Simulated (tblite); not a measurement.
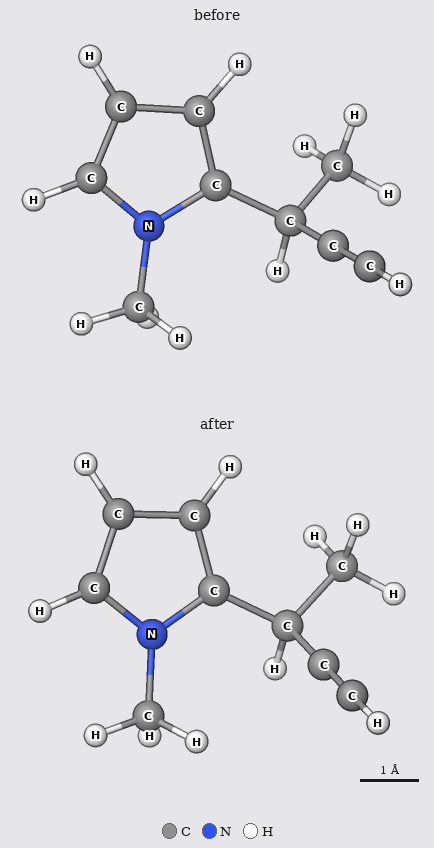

The structure of C₉H₁₁N before (top) and after (bottom) a relaxation, at one scale.

Style: ball-and-stick. Shown face on.

Method: GFN2-xTB geometry optimisation, gas phase (tblite). 

Question: What changed between the two?

Answer: The largest move after the best rigid fit is that of an H atom, 0.69 Å. By element the largest moves are H 0.69 Å, C 0.51 Å, N 0.10 Å. Some distances before and after: C–C 1.216 → 1.197 Å, C–N 1.378 → 1.359 Å, C–C 1.518 → 1.502 Å, C–H 1.103 → 1.088 Å. Among the angles between lasting bonds that change: N–C–H 107.8° → 111.1°, H–C–H 111.2° → 108.6°, N–C–H 108.3° → 110.5°. Groups turn about C–C by about 20°. The energy falls by 0.124 eV in 109 geometry steps. The run took 0.84 s on 1 thread of Arm Neoverse V1, with other jobs on the host.
